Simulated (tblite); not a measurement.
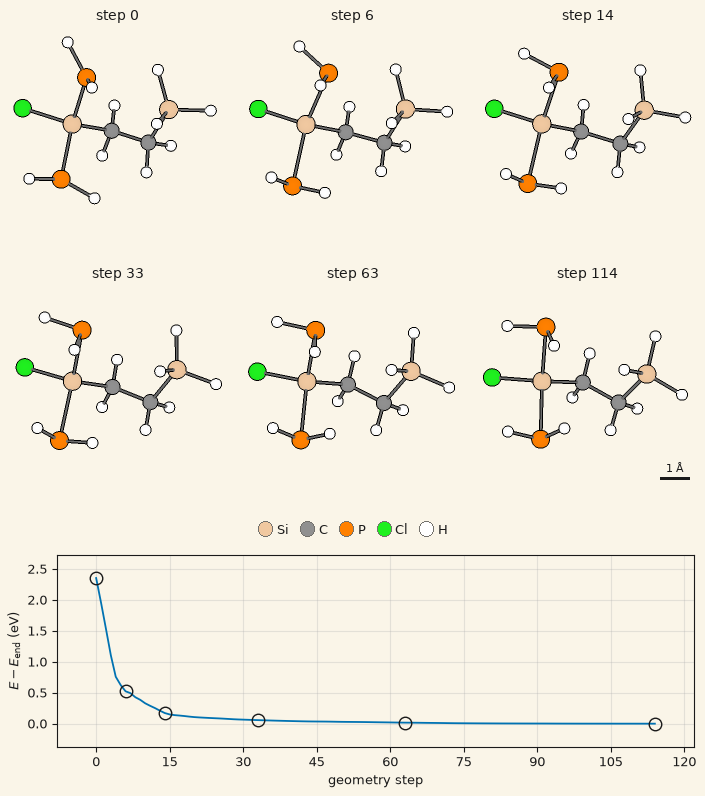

Frames of a relaxation of C₂H₁₁ClP₂Si₂, marked on the history of the run. Style: ball-and-stick. Shown from a free direction.

The calculation used GFN2-xTB geometry optimisation, gas phase (tblite 0.8.0). 

Question: What happens along the run?

Answer: Over 114 geometry steps the energy falls by 2.353 eV. An H atom moves most after the best rigid fit: 1.47 Å. By element the largest moves are H 1.47 Å, P 0.48 Å, Cl 0.40 Å, Si 0.37 Å, C 0.22 Å. Some distances before and after: P–Si 3.174 → 3.967 Å, P–Si 2.163 → 2.279 Å, H–P 1.449 → 1.387 Å, C–Si 1.844 → 1.902 Å. Bond angles that change, for instance: H–P–H 116.2° → 92.6°, H–P–H 115.6° → 92.2°, Si–P–H 116.2° → 94.5°. Among other motions, groups turn about C–Si by about 30°, C–Si by about 25°. Cost: 1.2 s on 1 thread of Arm Neoverse V2, with other jobs on the host. From step 0 to 6: a P atom moves most (0.34 Å), energy −1.829 eV. From step 6 to 14: an H atom moves most (0.44 Å), energy −0.352 eV. From step 14 to 33: an H atom moves most (0.40 Å), energy −0.115 eV. From step 33 to 63: an H atom moves most (0.39 Å), energy −0.041 eV. From step 63 to 114: an H atom moves most (0.29 Å), energy −0.017 eV.

```json
{"step": "0", "E − E(0), eV": "0.0000"}
{"step": "1", "E − E(0), eV": "-0.3980"}
{"step": "2", "E − E(0), eV": "-0.8196"}
{"step": "3", "E − E(0), eV": "-1.2483"}
{"step": "4", "E − E(0), eV": "-1.5944"}
{"step": "5", "E − E(0), eV": "-1.7281"}
{"step": "6", "E − E(0), eV": "-1.8293"}
{"step": "7", "E − E(0), eV": "-1.8599"}
{"step": "8", "E − E(0), eV": "-1.9255"}
{"step": "9", "E − E(0), eV": "-1.9677"}
{"step": "10", "E − E(0), eV": "-2.0231"}
{"step": "15", "E − E(0), eV": "-2.2034"}
{"step": "21", "E − E(0), eV": "-2.2518"}
{"step": "26", "E − E(0), eV": "-2.2717"}
{"step": "32", "E − E(0), eV": "-2.2928"}
{"step": "37", "E − E(0), eV": "-2.3047"}
{"step": "43", "E − E(0), eV": "-2.3160"}
{"step": "48", "E − E(0), eV": "-2.3202"}
{"step": "54", "E − E(0), eV": "-2.3260"}
{"step": "59", "E − E(0), eV": "-2.3315"}
{"step": "65", "E − E(0), eV": "-2.3374"}
{"step": "70", "E − E(0), eV": "-2.3418"}
{"step": "76", "E − E(0), eV": "-2.3466"}
{"step": "81", "E − E(0), eV": "-2.3487"}
{"step": "87", "E − E(0), eV": "-2.3500"}
{"step": "92", "E − E(0), eV": "-2.3507"}
{"step": "98", "E − E(0), eV": "-2.3519"}
{"step": "103", "E − E(0), eV": "-2.3522"}
{"step": "109", "E − E(0), eV": "-2.3526"}
{"step": "114", "E − E(0), eV": "-2.3528"}
```
